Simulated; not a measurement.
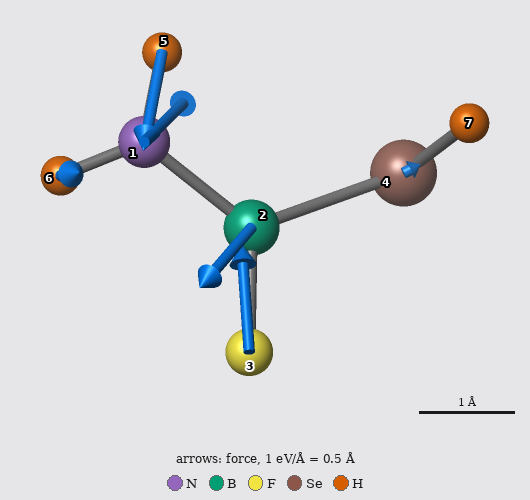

Starting geometry of BNH$_{3}$SeF (coarse preliminary run) with the computed forces as blue arrows. Style: ball-and-stick. Shown at a tilt.

The start comes from a force field.

All numbers below come from an electronic-structure code, RKS PBE-D4/def2-SVP.

Input
```yaml
crystal:
  periodic: [false, false, false]
  atoms:
    - {symbol: N, position_ang: [-0.152400, 0.868900, 0.821700]}
    - {symbol: B, position_ang: [0.209100, -0.434700, 0.230800]}
    - {symbol: F, position_ang: [1.017400, -1.317800, 0.990900]}
    - {symbol: Se, position_ang: [-0.305300, -0.967300, -1.618800]}
    - {symbol: H, position_ang: [-0.821900, 1.374400, 0.096500]}
    - {symbol: H, position_ang: [-0.783200, 0.730900, 1.652700]}
    - {symbol: H, position_ang: [0.897600, -0.322400, -2.219600]}
basis:
  gaussian: {orbitals: def2-SVP}
hamiltonian: {xc: pbe, dispersion: d4}
relax: {f_tol: 0.03, max_steps: 200}
```

Run as
```bash
dft run in.yaml --threads 2 --pin off --events-out ev --progress --plain --max-ram 4352MiB
```

> Is this structure relaxed? If not, where do the atoms go?

It isn't relaxed: the largest force vector, on N1, is 3.27 eV/Å. The final displacements have little in common with the starting forces (cosine between the two patterns 0.22). After 11 geometry steps the energy has fallen by 0.971 eV. The largest force component goes from 2.6 to 0.02 eV/Å. The atom that moves furthest after the best rigid fit is H7 (1.07 Å). Largest moves by element: H 1.07 Å, Se 0.84 Å, N 0.41 Å, F 0.38 Å, B 0.27 Å. Near-neighbour distances that change, for instance: N1–H5 1.109 → 1.017 Å, N1–B2 1.476 → 1.405 Å, B2–F3 1.418 → 1.349 Å, N1–H6 1.052 → 1.020 Å. Among the angles between lasting bonds that change: B2–N1–H5 106.8° → 124.2°, H5–N1–H6 102.4° → 114.5°, B2–N1–H6 110.3° → 121.3°. Among other motions, groups turn about B2–Se4 by about 90°.

The run behind this (7 atoms in its input) took 16 s of wall time on 2 threads of AMD EPYC 7R32. The host was shared, so the time is rough. The program was a development build.
